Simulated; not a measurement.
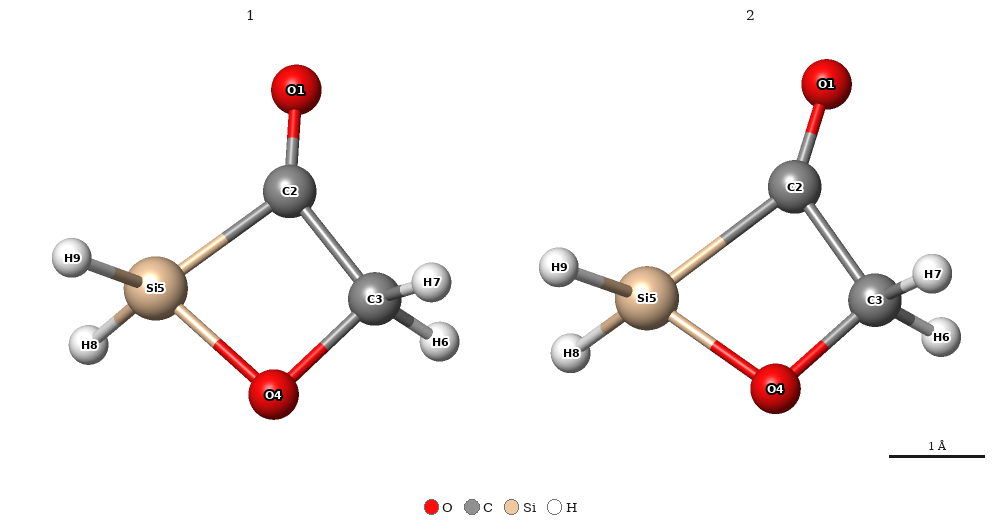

Two geometries of C$_{2}$H$_{4}$O$_{2}$Si, drawn at one scale. One is the start of a relaxation, the other its converged end. Style: ball-and-stick. Shown from a free direction.

These are results of an electronic-structure code, UKS PBE-D4/def2-SVP, not measurements. Set-up: collinear spin; force threshold 0.02 eV/Å; at most 50 steps.

> Which geometry has the lower energy?

Structure 2 is the relaxed one. The run was meant to prepare an end point of a later path (hydrogen shift) calculation, from a guessed geometry; whether the relaxed structure still is that end point isn't judged here. The energy falls by 0.788 eV in 7 accepted moves (8 points after the start). Largest force component: 4.5 eV/Å at the start, 0.0028 eV/Å at the end. The line search rejected the trial step at point 4 of the run, counted from 0. The largest move after the best rigid fit is that of O1, 0.33 Å. Largest moves by element: O 0.33 Å, H 0.22 Å, Si 0.14 Å, C 0.08 Å. Near-neighbour distances that change, for instance: C2–Si5 1.769 → 1.985 Å, C3–O4 1.494 → 1.436 Å, Si5–H8 1.473 → 1.506 Å, O1–C2 1.172 → 1.203 Å. Among the angles between lasting bonds that change: O1–C2–Si5 130.2° → 144.5°, O1–C2–C3 140.8° → 130.8°, C3–O4–Si5 91.2° → 99.0°.

Time and hardware: the PBE-D4/def2-SVP relaxation behind this (9 atoms in its input) took 26 s of wall time on 2 threads of Intel Xeon Platinum 8259CL (Skylake/Cascade Lake), with a peak memory of 0.18 GiB. The command was `dft run input.yaml --threads 2 --pin off --max-ram 3072MiB --backend cpu --events-out ev --progress --plain --runs-dir out`. The host was shared with other jobs. The program was a development build.
